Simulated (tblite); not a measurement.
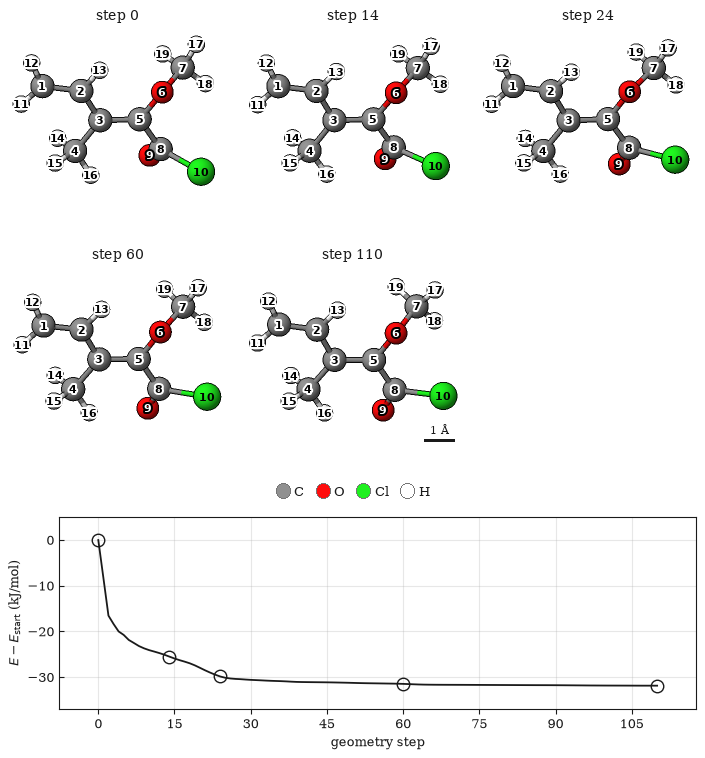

Frames of a relaxation of C$_{7}$H$_{9}$ClO$_{2}$, marked on the history of the run. A ball-and-stick model, seen at a tilt.

Computed with GFN2-xTB geometry optimisation, gas phase (tblite). 

### Describe the path.

The largest move after the best rigid fit is that of O9, 0.63 Å. By element the largest moves are O 0.63 Å, Cl 0.58 Å, H 0.35 Å, C 0.08 Å. Among the contacts that change: C5–C8 1.508 → 1.461 Å, C8–O9 1.238 → 1.193 Å, C8–Cl10 1.751 → 1.780 Å, C1–C2 1.358 → 1.331 Å. Among the angles between lasting bonds that change: C5–C8–O9 119.5° → 129.3°, C5–C8–Cl10 116.9° → 112.0°, O9–C8–Cl10 123.6° → 118.7°. Among other motions, groups turn about C5–C8 by about 25°. The energy falls by 31.8 kJ/mol in 110 geometry steps. From step 0 to 14: Cl10 moves most (0.20 Å), energy −25.5 kJ/mol. From step 14 to 24: Cl10 moves most (0.28 Å), energy −4.34 kJ/mol. From step 24 to 60: O9 moves most (0.23 Å), energy −1.62 kJ/mol. From step 60 to 110: H atoms move most (0.22 Å), energy −0.39 kJ/mol.
